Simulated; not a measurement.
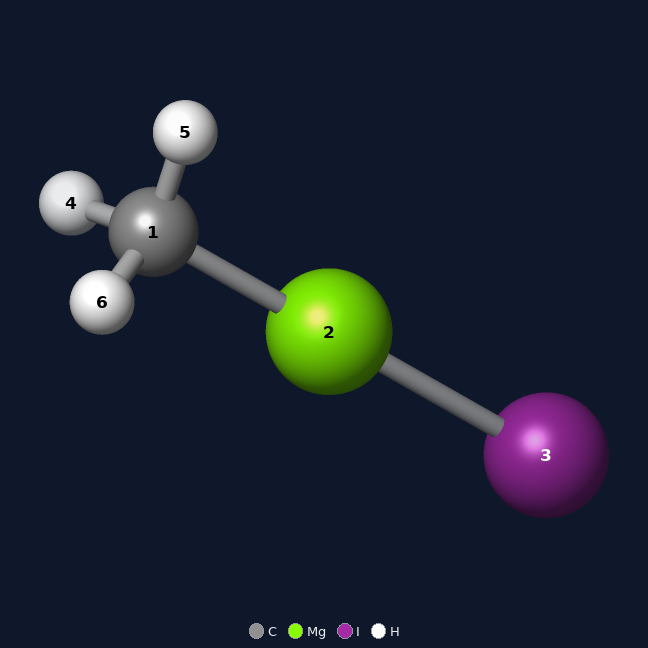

Atoms carry their numbers in the input. The geometry was computed by an optimisation with PBE0-D4/def2-TZVP. No frequency run is at hand to confirm it as a minimum.

### Describe the coordination of atom 2.

Mg2 has 2 neighbours (C1 at 2.07, I3 at 2.56 Å); the arrangement is linear.

### How are the neighbours of atom 1 arranged?

C1 has 4 neighbours (Mg2 at 2.07, H4 at 1.09, H5 at 1.09, H6 at 1.09 Å); the arrangement is tetrahedral.

Time and hardware: the PBE0-D4/def2-TZVP relaxation behind this (6 atoms in its input) took 20 s on 2 threads of Arm Neoverse N1. The host was shared, and the program was a development build.
